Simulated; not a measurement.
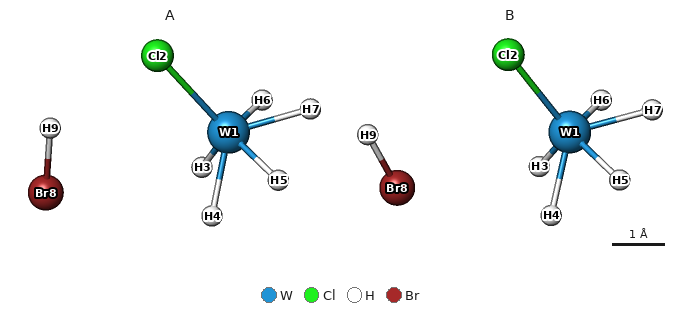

Two geometries of WH6BrCl, drawn at one scale. One is the start of a relaxation, the other its converged end. A ball-and-stick model, seen at a tilt.

Level of theory: RKS PBE0-D4/def2-SVP. (no spin polarisation; force threshold 0.03 eV/Å; at most 50 steps)

**Which geometry has the lower energy?**

Structure B is the relaxed one. The run was meant to prepare an end point of a later path (reaction) calculation, from a guessed geometry; whether the relaxed structure still is that end point isn't judged here. Over 9 accepted moves (11 points after the start) the energy falls by 13.6 kJ/mol. The largest force component goes from 1.2 to 0.0088 eV/Å. The line search rejected the trial steps at points 8, 10 of the run, counted from 0. The forces were under the threshold at step 7 (counted from 0), but the run went on from there. The largest move after the best rigid fit is that of H9, 0.46 Å. Largest moves by element: H 0.46 Å, Br 0.24 Å, Cl 0.21 Å, W 0.03 Å. Near-neighbour distances that change, for instance: W1–Br8 3.768 → 3.552 Å, W1–Cl2 2.350 → 2.257 Å, Br8–H9 1.499 → 1.425 Å, W1–H4 1.669 → 1.675 Å. Among the angles between lasting bonds that change: Cl2–W1–H7 111.4° → 109.2°. Cost: 51 s on 2 threads of AMD EPYC 7R43 64-Core Processor (Zen 3), with other jobs on the host, peak memory 0.29 GiB.

Limits of the set-up: the start holds two separate molecules, 2.6 Å apart at their closest, whose relative position is a soft coordinate.
